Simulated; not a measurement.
## (ZnS)2(CuCl)2 [001] superlattice, started as zinc blende: phonon inputs changed

Which inputs matter for the phonons of (ZnS)2(CuCl)2 [001] superlattice, started as zinc blende, and which break the run?

Calculated with an electronic-structure code; DFT PBE, scalar-relativistic, plane waves, PAW.

The structure was built from a prototype and need not be the compound's stable phase.

## (1) Set-up

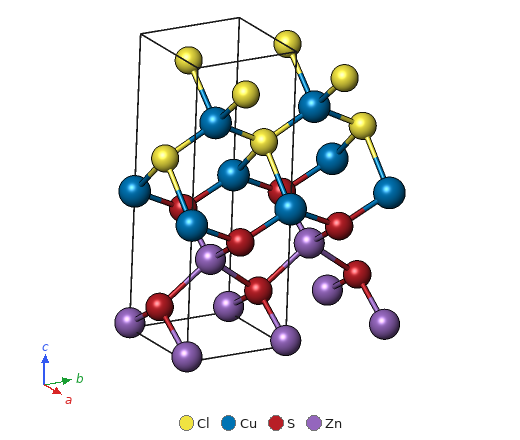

The cell as given, slightly off an axis (chlorine yellow, copper blue, sulfur red, zinc purple). 1×2×1 cells are drawn. Some periodic images of atoms are drawn too.

## (2) Zone-centre response

The cell comes from relaxations at this level that are not shown. The zone centre is the only wavevector solved here; it holds the modes that light can see, as far as symmetry allows. No field response is asked.

input.yaml reads:

```yaml
crystal:
  lattice:
    - [2.740269472, 2.740269472, 0.0]
    - [-2.8073758959, 2.8073758959, 0.0]
    - [0.0, 0.0, 10.7903493853]
  atoms:
    - { symbol: Cl, position: [0.5, 0.0, 0.6345600081] }
    - { symbol: Cl, position: [1.0, 0.5, 0.8824385806] }
    - { symbol: Cu, position: [0.0, 0.0, 0.4646634973] }
    - { symbol: Cu, position: [0.5, 0.5, 0.7274862276] }
    - { symbol: S, position: [0.5, 0.0, 0.1296820992] }
    - { symbol: S, position: [1.0, 0.5, 0.3794364046] }
    - { symbol: Zn, position: [0.0, 0.0, 0.0180536918] }
    - { symbol: Zn, position: [0.5, 0.5, 0.2636794908] }
kpoints:
  mp_grid: { grid: [8, 8, 4] }
hamiltonian:
  xc: pbe
scf:
  occupations: { method: fixed }
output:
  eigenvalues: true
phonons:
  method: dfpt
```

Launch:

```sh
> dft run input.yaml --threads 8 --pin off --max-ram 14336MiB --backend cpu --events-out ev --progress --plain --runs-dir out
```

Numbers of over 12 decimals in the logs are rounded to 6 here.

The log of the run:

```text
zone centre: on kpoints.mp_grid the ground state, and the responses unless they are solved on pairs of k-points, stand on 102 of the mesh's 256 k-points, reduced under 2 symmetry operations, with k and −k counted as one. Each operation leaves every solved displacement unchanged or reverses it
Engine: dft, aarch64-unknown-linux-gnu
Pseudopotentials: kind: paw
Pseudopotential: Cl, paw, valence charge 7, recommended cutoff 420 eV (normal), Cl.paw
Pseudopotential: Cu, paw, valence charge 19, recommended cutoff 420 eV (normal), Cu.paw
Pseudopotential: S, paw, valence charge 6, recommended cutoff 420 eV (normal), S.paw
Pseudopotential: Zn, paw, valence charge 12, recommended cutoff 420 eV (normal), Zn.paw
Functional definition: PBE
  parameter kappa = 0.804
  parameter beta = 0.066725
  exchange = pbe_x(kappa = kappa, mu = beta*pi^2/3)
  correlation = pbe_c(beta = beta)
Crystal: 8 atoms, lattice volume = 166.020 Å³
Basis set: ecut = 420 eV, 3293 PW (Γ), exchange–correlation on 54×54×150 points (8 copies of the dense FFT grid, shifted against one another)
Bands: 53, of which v1, the nominal top of the filled ones, is band 44 counted from 1 (43 counted from 0)
Symmetry: 4 space group operations
k-points: 102 of 256 (irreducible under 2 space group operations, time reversal used)
Non-local potential: Cl, projectors of the file, l = 0: 2, l = 1: 2, l = 2: 2
Non-local potential: Cu, projectors of the file, l = 0: 3, l = 1: 2, l = 2: 3, l = 3: 1
Non-local potential: S, projectors of the file, l = 0: 2, l = 1: 2, l = 2: 2
Non-local potential: Zn, projectors of the file, l = 0: 2, l = 1: 2, l = 2: 3, l = 3: 1
PAW form: soft (Blöchl's): semilocal exchange-correlation on the pseudo side does not see the compensation charge
PAW one-centre angular grid: Cl, 110 points (default); XC on 64 Gauss nodes
PAW one-centre angular grid: Cu, 590 points (default); XC on 64 Gauss nodes
PAW one-centre angular grid: S, 110 points (default); XC on 64 Gauss nodes
PAW one-centre angular grid: Zn, 590 points (default); XC on 64 Gauss nodes
Initial density: superposition of atomic densities (neutral atoms: chi_scale 0, normalization atom), corrected by the library's trained network
Initial wavefunctions: pseudopotential atomic-orbital guess
Functional: x = pbe(κ = 0.804, μ = 0.219515), c = pbe(β = 0.066725)
SCF iter   1: F=—  HF=-23856.177822 eV  |F-HF|=—  |Δ(HF+E_count)|=         —  Δρ=2.52e-3  dr2=3.47e-2  ethr=1.77e-3  ⟨swp⟩=4.9  Hψ=17645  notcnv=0  defer=658
preconditioner: auto → Resta (q_TF=auto, 2.454 Å⁻¹)  ε∞=7.3  [insulator: Δε(μ)=0.531 eV  Ē_g=9.762 eV  n_scr=48 (ndim 8)  ℏωp=24.5 eV  f_vac=0.092  ε∞_Penn≈7.3]
SCF iter   2: F=—  HF=-23856.174237 eV  |F-HF|=—  |Δ(HF+E_count)|=   3.59e-3  Δρ=1.91e-3  dr2=9.39e-3  ethr=3.95e-5  ⟨swp⟩=2.0  Hψ=9286  notcnv=0  defer=713
SCF iter   3: F=—  HF=-23856.173383 eV  |F-HF|=—  |Δ(HF+E_count)|=   8.54e-4  Δρ=1.99e-3  dr2=7.81e-3  ethr=1.07e-5  ⟨swp⟩=2.0  Hψ=9712  notcnv=0  defer=714
SCF iter   4: F=—  HF=-23856.171823 eV  |F-HF|=—  |Δ(HF+E_count)|=   1.56e-3  Δρ=4.75e-4  dr2=6.76e-4  ethr=8.87e-6  ⟨swp⟩=2.0  Hψ=6822  notcnv=0  defer=714
SCF iter   5: F=—  HF=-23856.171783 eV  |F-HF|=—  |Δ(HF+E_count)|=   3.92e-5  Δρ=4.74e-4  dr2=2.44e-4  ethr=7.68e-7  ⟨swp⟩=2.0  Hψ=8657  notcnv=0  defer=714
SCF iter   6: F=—  HF=-23856.171739 eV  |F-HF|=—  |Δ(HF+E_count)|=   4.43e-5  Δρ=2.11e-4  dr2=5.38e-5  ethr=2.78e-7  ⟨swp⟩=2.0  Hψ=10238  notcnv=0  defer=549
SCF iter   7: F=—  HF=-23856.171736 eV  |F-HF|=—  |Δ(HF+E_count)|=   3.17e-6  Δρ=6.26e-5  dr2=7.38e-6  ethr=6.11e-8  ⟨swp⟩=2.0  Hψ=9591  notcnv=0  defer=318
SCF iter   8: F=—  HF=-23856.171743 eV  |F-HF|=—  |Δ(HF+E_count)|=   6.63e-6  Δρ=5.07e-5  dr2=3.09e-6  ethr=8.39e-9  ⟨swp⟩=2.0  Hψ=8443  notcnv=0  defer=301
SCF iter   9: F=—  HF=-23856.171744 eV  |F-HF|=—  |Δ(HF+E_count)|=   1.81e-6  Δρ=1.75e-5  dr2=4.76e-7  ethr=3.51e-9  ⟨swp⟩=2.0  Hψ=8378  notcnv=0  defer=302
SCF iter  10: F=—  HF=-23856.171745 eV  |F-HF|=—  |Δ(HF+E_count)|=   2.57e-7  Δρ=6.34e-6  dr2=6.29e-8  ethr=5.41e-10  ⟨swp⟩=2.0  Hψ=7862  notcnv=0  defer=302
SCF iter  11: F=—  HF=-23856.171745 eV  |F-HF|=—  |Δ(HF+E_count)|=   5.18e-8  Δρ=4.35e-6  dr2=2.43e-8  ethr=7.14e-11  ⟨swp⟩=2.0  Hψ=8376  notcnv=0  defer=302
SCF iter  12: F=—  HF=-23856.171745 eV  |F-HF|=—  |Δ(HF+E_count)|=  8.26e-10  Δρ=3.80e-6  dr2=1.68e-8  ethr=2.76e-11  ⟨swp⟩=2.0  Hψ=8376  notcnv=0  defer=303
SCF iter  13: F=—  HF=-23856.171745 eV  |F-HF|=—  |Δ(HF+E_count)|=   1.14e-9  Δρ=7.68e-7  dr2=1.15e-9  ethr=1.91e-11  ⟨swp⟩=2.0  Hψ=9077  notcnv=0  defer=303
SCF iter  14: F=—  HF=-23856.171745 eV  |F-HF|=—  |Δ(HF+E_count)|=  7.20e-10  Δρ=9.40e-7  dr2=1.16e-9  ethr=1.31e-12  ⟨swp⟩=2.0  Hψ=9498  notcnv=0  defer=303
SCF iter  15: F=—  HF=-23856.171745 eV  |F-HF|=—  |Δ(HF+E_count)|=  4.77e-10  Δρ=9.22e-7  dr2=8.90e-10  ethr=1.31e-12  ⟨swp⟩=2.0  Hψ=9457  notcnv=0  defer=303
SCF iter  16: F=-23856.171745 eV  HF=-23856.171745 eV  |F-HF|=1.09e-11  |Δ(HF+E_count)|=  1.09e-10  Δρ=1.88e-7  dr2=5.40e-11  ethr=1.00e-12  ⟨swp⟩=12.1  Hψ=36223  notcnv=0
SCF 1 converged in 16 iterations: F = -23856.171745 eV  dr2 = 5.40e-11
  greatest PAW one-centre occupation: 1.000 electrons in one spin orbital (limit 2), on the Cu atom at site 3 (counted from 0), in its partial waves of l = 0
DFPT response loops at Γ: preconditioner auto → Resta (q_TF=auto, 2.454 Å⁻¹)  ε∞=11.4 (no band partly filled); β = 1.00, the filter's whole step (`scf.mixing.beta` (0.50) is not read by the response loops at its default; to damp them type it under 1.00, their step now; it binds the ground state too); Broyden in place of MSR1
SCF converged after 16 iterations
Free energy (F): -23856.171745 eV
Harris-Foulkes:  -23856.171745 eV  (|F-HF|=1.09e-11)
Internal energy: -23856.171745 eV  (E = F + TS)
E sigma→0 (E₀):  -23856.171745 eV
Fermi energy:    6.730947 eV
--- Per-component energies (eV) ---
  E_band       = -1081.627776
  E_kinetic    = 1397.973593
  E_local      = -16813.880507  (includes V_loc(G=0)·N_el)
  E_nonlocal   = 2152.147511
  E_hartree    = 7339.247833
  E_xc         = -855.975719
  E_vxc        = -746.003929  (∫ρ·V_xc dr)
  E_paw        = -9527.602867  (= ΣΔE_a)
  E_vpaw       = -1750.359474  (= ΣTr[D̂ρ^β])
  E_aug_tail   = 0.000019  (compensation charges beyond the density's cutoff)
  E_ewald      = -7548.081607
  E_smearing   = -0.000000  (= −TS)
  E_closure    = -0.000000  (closes the sum)
  Σ components = -23856.171745   (vs F -23856.171745, Δ=0.00e0)
--- Band table (eV; the first three rows and the last of 102) ---
  k-point 0: bands = [... 40 lower, 6.0172, 6.0309, 6.2825, 6.7244, 7.1924, 8.9848, 9.0658, 9.6669, ... 5 higher]
  k-point 1: bands = [... 40 lower, 6.0143, 6.0277, 6.1673, 6.7126, 7.4477, 8.8172, 9.0721, 9.5461, ... 5 higher]
  k-point 2: bands = [... 40 lower, 5.9959, 6.0385, 6.0520, 6.7005, 7.7720, 8.5271, 9.0865, 9.4847, ... 5 higher]
  k-point 101: bands = [... 40 lower, 5.4644, 5.5255, 5.6785, 5.8109, 9.2235, 9.5449, 9.5601, 10.3780, ... 5 higher]
--- Phonons (Γ-DFPT): 16 representative perturbations + reference, on 102 of 256 k-points (Σ response iterations 59) ---
  k mesh reduced under 2 symmetry operations, with k and −k counted as one. Each operation leaves every solved displacement unchanged or reverses it
  ASR residual: 1.744e-4 → 0.000e0 eV/Å²; symmetrization residual: 4.472e-6 eV/Å²
  ASR residual per site (eV/Å²): 1.42e-5 3.11e-6 8.77e-5 1.74e-4 6.15e-5 7.47e-5 2.75e-5 4.90e-5
  Γ frequencies (cm⁻¹): -46.27 -28.91 0.00 0.00 0.00 48.29 55.74 66.18 75.64 78.93 81.53 92.09 113.79 141.22 150.15 158.25 217.44 220.60 284.11 298.26 301.23 318.95 347.38 374.95
  non-analytic LO–TO correction: not included (Born effective charges unavailable; polar crystals: no LO–TO splitting at Γ)
```

Elapsed: 3.8 min, on 8 threads of Arm Neoverse V2, shared host; peak memory 3.2 GiB; 29 min of CPU time.

The column dr2 measures how far the density is from self-consistency, as an energy; F and HF (Harris–Foulkes) agree once it is small.

This run has no spin polarisation, although Cu can carry a moment.

Numbers from this step:

```
gap on the k-mesh                                       : 0.4614 eV
volume per atom                                         : 20.75 Å³
sum-rule residual before enforcement                    : 1.74e-4 eV/Å²
point group                                             : mm2
highest optical mode at the zone centre (no LO-TO term) : 374.9 cm⁻¹
lowest optical zone-centre mode                         : -46.27 cm⁻¹
```

Without the LO-TO term. Patterns of degenerate modes are one choice out of their space. The modes at Γ (shares of kinetic energy by element, %) (negative means imaginary):

| mode | frequency (cm⁻¹) | symmetry | Cl % | Cu % | S % | Zn % |
| --- | --- | --- | --- | --- | --- | --- |
| 1 | -46.3 | B1 | 21 | 71 | 3 | 6 |
| 2 | -28.9 | B1 | 13 | 86 | 0 | 0 |
| 3 | 0.0 | acoustic | 18 | 32 | 16 | 33 |
| 4 | 0.0 | acoustic | 18 | 32 | 16 | 33 |
| 5 | 0.0 | acoustic | 18 | 32 | 16 | 33 |
| 6 | 48.3 | B2 | 22 | 54 | 4 | 20 |
| 7 | 55.7 | B2 | 6 | 12 | 6 | 76 |
| 8 | 66.2 | B2 | 1 | 40 | 20 | 39 |
| 9 | 75.6 | B1 | 45 | 8 | 12 | 35 |
| 10 | 78.9 | A1 | 8 | 75 | 6 | 12 |
| 11 | 81.5 | B1 | 15 | 2 | 20 | 63 |
| 12 | 92.1 | A1 | 24 | 51 | 7 | 19 |
| 13 | 113.8 | B1 | 88 | 0 | 2 | 10 |
| 14 | 141.2 | B2 | 74 | 2 | 5 | 20 |
| 15 | 150.2 | A1 | 36 | 25 | 2 | 37 |
| 16 | 158.2 | A1 | 35 | 12 | 9 | 44 |
| 17 | 217.4 | B2 | 9 | 1 | 78 | 12 |
| 18 | 220.6 | A1 | 75 | 2 | 3 | 20 |
| 19 | 284.1 | A1 | 3 | 1 | 73 | 23 |
| 20 | 298.3 | A1 | 1 | 2 | 84 | 13 |
| 21 | 301.2 | B2 | 69 | 30 | 0 | 0 |
| 22 | 318.9 | B1 | 0 | 0 | 72 | 28 |
| 23 | 347.4 | B1 | 0 | 0 | 75 | 25 |
| 24 | 374.9 | B2 | 0 | 29 | 71 | 0 |

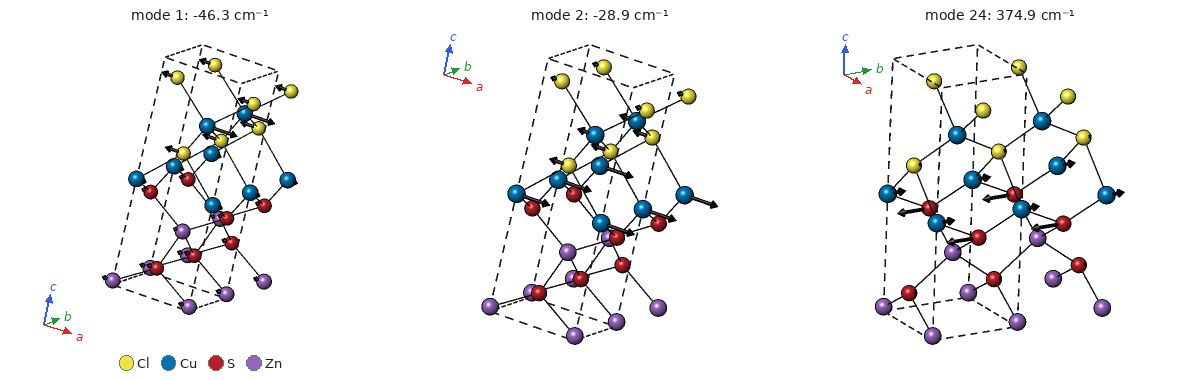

Displacement patterns of modes 1, 2 and 24 at Γ; arrows are exaggerated. 1×2×1 cells are drawn. Some periodic images of atoms are drawn too.

Before it was imposed, the acoustic sum rule was missed by 1.7e-4 eV/Å². Small misses are needed for a sound result but don't prove that mesh and cutoff are converged. The lowest optical mode is imaginary, 46.3i cm⁻¹, so the energy falls along it.

## (3) Test: Fermi-Dirac smearing 1 eV

The change under test: Fermi-Dirac smearing 1 eV. Smearing changes how the states near the Fermi level or the gap screen a displacement. Against the base run the input also has a 2×2×1 q mesh and a cap on SCF iterations.

Edit input.yaml of step 2 so:

```diff
@@ -19,3 +19,4 @@
 scf:
-  occupations: { method: fixed }
+  occupations: { method: fermi_dirac, width: 1.0 }
+  max_iter: 60
 output:
@@ -24 +25,10 @@
   method: dfpt
+  qmesh: [2, 2, 1]
+  temperatures: { t_max: 1000, t_step: 50 }
+  qpath:
+    path:
+      - [[0.0, 0.0, 0.0], [0.5, 0.0, 0.0], [0.5, 0.5, 0.0], [0.0, 0.5, 0.0], [0.0, 0.0, 0.0], [0.0, 0.0, 0.5], [0.5, 0.0, 0.5], [0.5, 0.5, 0.5], [0.0, 0.5, 0.5], [0.0, 0.0, 0.5]]
+      - [[0.5, 0.0, 0.0], [0.5, 0.0, 0.5]]
+      - [[0.0, 0.5, 0.0], [0.0, 0.5, 0.5]]
+      - [[0.5, 0.5, 0.0], [0.5, 0.5, 0.5]]
+    npoints: 10
```

The log of the run:

```text
band count auto-derived: 81 (N_el = 88.0; filled up to band 44; 53 by the electrons, moments and atoms)
Engine: dft, aarch64-unknown-linux-gnu
Pseudopotentials: kind: paw
Pseudopotential: Cl, paw, valence charge 7, recommended cutoff 420 eV (normal), Cl.paw
Pseudopotential: Cu, paw, valence charge 19, recommended cutoff 420 eV (normal), Cu.paw
Pseudopotential: S, paw, valence charge 6, recommended cutoff 420 eV (normal), S.paw
Pseudopotential: Zn, paw, valence charge 12, recommended cutoff 420 eV (normal), Zn.paw
Functional definition: PBE
  parameter kappa = 0.804
  parameter beta = 0.066725
  exchange = pbe_x(kappa = kappa, mu = beta*pi^2/3)
  correlation = pbe_c(beta = beta)
Crystal: 8 atoms, lattice volume = 166.020 Å³
Basis set: ecut = 420 eV, 3293 PW (Γ), exchange–correlation on 54×54×150 points (8 copies of the dense FFT grid, shifted against one another)
Bands: 81, of which v1, the nominal top of the filled ones, is band 44 counted from 1 (43 counted from 0)
Symmetry: 4 space group operations
k-points: 75 of 256 (time reversal used)
Non-local potential: Cl, projectors of the file, l = 0: 2, l = 1: 2, l = 2: 2
Non-local potential: Cu, projectors of the file, l = 0: 3, l = 1: 2, l = 2: 3, l = 3: 1
Non-local potential: S, projectors of the file, l = 0: 2, l = 1: 2, l = 2: 2
Non-local potential: Zn, projectors of the file, l = 0: 2, l = 1: 2, l = 2: 3, l = 3: 1
PAW form: soft (Blöchl's): semilocal exchange-correlation on the pseudo side does not see the compensation charge
PAW one-centre angular grid: Cl, 110 points (default); XC on 64 Gauss nodes
PAW one-centre angular grid: Cu, 590 points (default); XC on 64 Gauss nodes
PAW one-centre angular grid: S, 110 points (default); XC on 64 Gauss nodes
PAW one-centre angular grid: Zn, 590 points (default); XC on 64 Gauss nodes
Initial density: superposition of atomic densities (neutral atoms: chi_scale 0, normalization atom), corrected by the library's trained network
Initial wavefunctions: pseudopotential atomic-orbital guess
Functional: x = pbe(κ = 0.804, μ = 0.219515), c = pbe(β = 0.066725)
SCF iter   1: F=—  HF=-23859.941671 eV  |F-HF|=—  |Δ(HF+E_count)|=         —  Δρ=6.91e-2  dr2=1.13e1  ethr=1.77e-3  ⟨swp⟩=7.6  Hψ=28810  notcnv=0
preconditioner: auto → LDOS  [metal: Δε(μ)=0.184 eV  Ē_g=15.415 eV  σ=1.000 eV  W_gap=0.05  n_scr=48 (ndim 8)  ℏωp=24.5 eV  f_vac=0.092  D(μ)=2.94/eV (n_scr^D=18)  β→1.0]
SCF iter   2: F=—  HF=-23859.101452 eV  |F-HF|=—  |Δ(HF+E_count)|=   8.40e-1  Δρ=2.34e-2  dr2=5.89e-1  ethr=1.77e-3  ⟨swp⟩=2.0  Hψ=10237  notcnv=0
SCF iter   3: F=—  HF=-23859.139614 eV  |F-HF|=—  |Δ(HF+E_count)|=   3.82e-2  Δρ=2.78e-2  dr2=9.73e-1  ethr=6.69e-4  ⟨swp⟩=2.0  Hψ=10302  notcnv=0
SCF iter   4: F=—  HF=-23859.008296 eV  |F-HF|=—  |Δ(HF+E_count)|=   1.31e-1  Δρ=2.90e-3  dr2=1.64e-2  ethr=6.69e-4  ⟨swp⟩=2.0  Hψ=6914  notcnv=0
SCF iter   5: F=—  HF=-23859.016880 eV  |F-HF|=—  |Δ(HF+E_count)|=   8.58e-3  Δρ=1.49e-3  dr2=1.94e-3  ethr=1.86e-5  ⟨swp⟩=2.1  Hψ=7998  notcnv=0
SCF iter   6: F=—  HF=-23859.017931 eV  |F-HF|=—  |Δ(HF+E_count)|=   1.05e-3  Δρ=1.03e-3  dr2=1.28e-3  ethr=2.21e-6  ⟨swp⟩=2.0  Hψ=9233  notcnv=0
SCF iter   7: F=—  HF=-23859.017892 eV  |F-HF|=—  |Δ(HF+E_count)|=   3.94e-5  Δρ=3.83e-4  dr2=2.18e-4  ethr=1.45e-6  ⟨swp⟩=1.0  Hψ=6075  notcnv=0
SCF iter   8: F=—  HF=-23859.017888 eV  |F-HF|=—  |Δ(HF+E_count)|=   4.15e-6  Δρ=7.61e-5  dr2=1.00e-5  ethr=2.47e-7  ⟨swp⟩=1.0  Hψ=6075  notcnv=0
SCF iter   9: F=—  HF=-23859.017891 eV  |F-HF|=—  |Δ(HF+E_count)|=   3.30e-6  Δρ=2.54e-5  dr2=9.77e-7  ethr=1.14e-8  ⟨swp⟩=2.0  Hψ=6750  notcnv=0
SCF iter  10: F=—  HF=-23859.017893 eV  |F-HF|=—  |Δ(HF+E_count)|=   2.26e-6  Δρ=9.41e-6  dr2=9.49e-8  ethr=1.11e-9  ⟨swp⟩=2.4  Hψ=8764  notcnv=0
SCF iter  11: F=—  HF=-23859.017893 eV  |F-HF|=—  |Δ(HF+E_count)|=   1.01e-7  Δρ=3.99e-6  dr2=2.27e-8  ethr=1.08e-10  ⟨swp⟩=2.5  Hψ=8948  notcnv=0
SCF iter  12: F=—  HF=-23859.017894 eV  |F-HF|=—  |Δ(HF+E_count)|=   1.07e-8  Δρ=7.35e-7  dr2=8.05e-10  ethr=2.59e-11  ⟨swp⟩=2.2  Hψ=8392  notcnv=0
SCF iter  13: F=—  HF=-23859.017894 eV  |F-HF|=—  |Δ(HF+E_count)|=  1.20e-10  Δρ=1.99e-7  dr2=3.99e-11  ethr=1.00e-12  ⟨swp⟩=2.4  Hψ=9666  notcnv=0
SCF iter  14: F=-23859.017894 eV  HF=-23859.017894 eV  |F-HF|=3.64e-12  |Δ(HF+E_count)|=  5.09e-11  Δρ=7.07e-8  dr2=4.14e-12  ethr=1.00e-12  ⟨swp⟩=6.1  Hψ=22283  notcnv=0
SCF 1 converged in 14 iterations: F = -23859.017894 eV  dr2 = 4.14e-12
[...]
NSCF: frozen V_eff on 75 k-points
NSCF: frozen V_eff on 102 k-points
DFPT response loops at q = (0, 0, 0) (fractional): preconditioner auto → Kerker (q_TF=auto, 2.454 Å⁻¹) (partly filled bands, converged f_vac=0.068); β = 1.00, the filter's whole step (`scf.mixing.beta` (0.50) is not read by the response loops under this deck's `scf.mixing.preconditioner`; to damp them name `kerker` or `kerker_dos`, under which they read `scf.mixing.beta`, and type it under 1.00, their step now; both keys bind the ground state too); Broyden in place of MSR1
```

The job ended after 5.3 min (8 threads; peak memory 3.3 GiB).

The run was cut off at the time limit after its SCF cycle had converged; no result of it is taken.

The program's message: “Warning: RAYON”

The fault put into the input: a smearing of electronvolts.

## (4) Summary of results

```yaml
highest_optical_mode_at_the_zone_centre_no_lo_to_term_base: 375 cm⁻¹
lowest_optical_zone_centre_mode_base: -46.3 cm⁻¹
```

What this shows: With Fermi-Dirac smearing 1 eV the run was stopped at its time limit after 316 s, which says nothing on the setting. The base run itself has imaginary modes: it ran to its end, but the structure is not a minimum. The starting cell was built on a prototype and not taken from a measurement, so the phase need not exist. These are harmonic frequencies at zero temperature: anharmonic shifts, linewidths and thermal expansion are left out.

[Logs are printed without paths, hosts, clocks, repeated set-up lines and the standing remarks that a program may print on its own settings, such as how far it seeks lower states.]

[Hosts, paths, dates, database ids (printed as entryN), source tags and the programs' standing remarks are cut or masked in the printed files.]
